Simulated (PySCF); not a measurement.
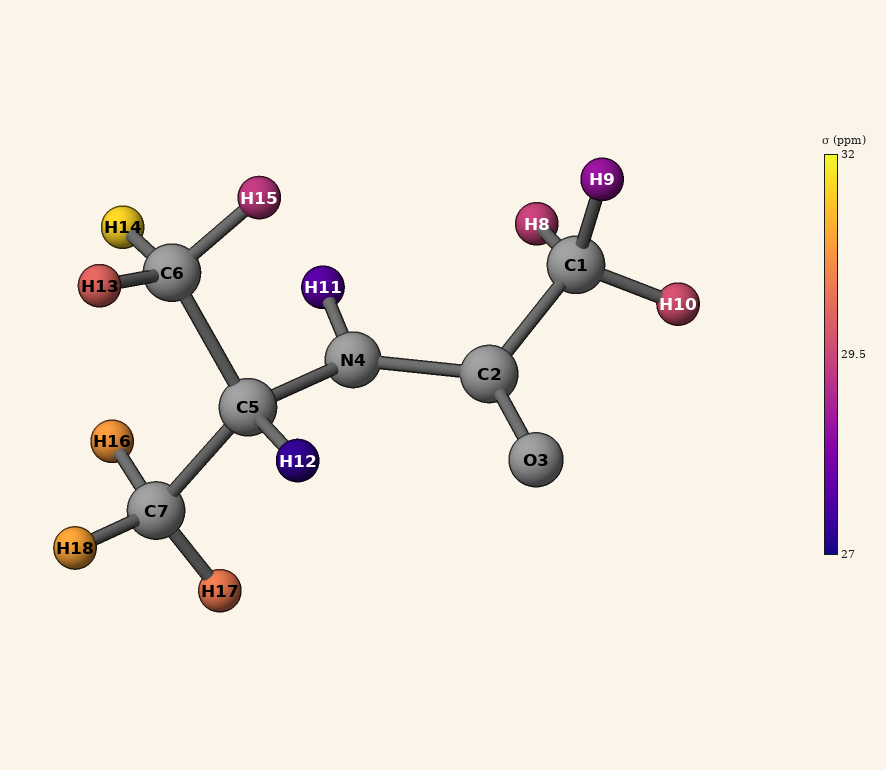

Atoms are coloured by their isotropic NMR shieldings (H only, the others grey). Geometry: a frame of a GFN2-xTB molecular-dynamics simulation, not a minimum. Level of theory: GIAO PBE0/pcSseg-1 NMR shielding, non-relativistic, gas phase (PySCF 2.14.0).

List the isotropic NMR shieldings of the H atoms.

| atom | σ (ppm) |
| --- | --- |
| H8 | 29.44 |
| H9 | 28.63 |
| H10 | 29.66 |
| H11 | 27.80 |
| H12 | 27.37 |
| H13 | 30.03 |
| H14 | 31.57 |
| H15 | 29.30 |
| H16 | 30.81 |
| H17 | 30.37 |
| H18 | 30.98 |

The PBE0/pcSseg-1 NMR shielding run behind this (18 atoms in its input) took 75 s of wall time on one thread (processor not recorded).
